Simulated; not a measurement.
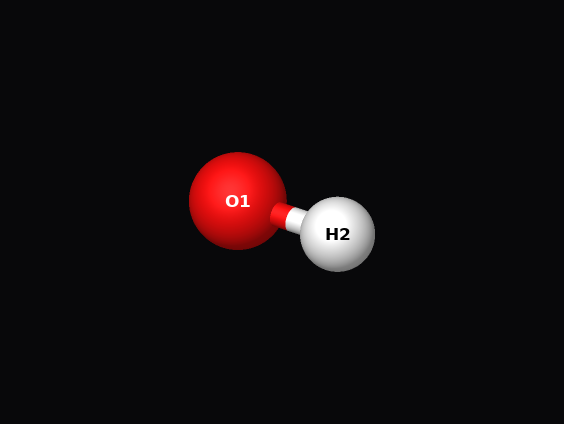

The atoms are numbered. The species has charge −1 and is a spin singlet. The computed structure is the end point of a PBE0-D4/def2-TZVPD optimisation. No frequency run is at hand to confirm it as a minimum.

Give the bond lengths.

```
 bond  length (Å)
O1–H2       0.964
```

Timing: the PBE0-D4/def2-TZVPD relaxation behind this (2 atoms in its input) took 0.7 s (wall time) on 2 threads of Intel Xeon Platinum 8375C. The host was shared, and the program was a development build.
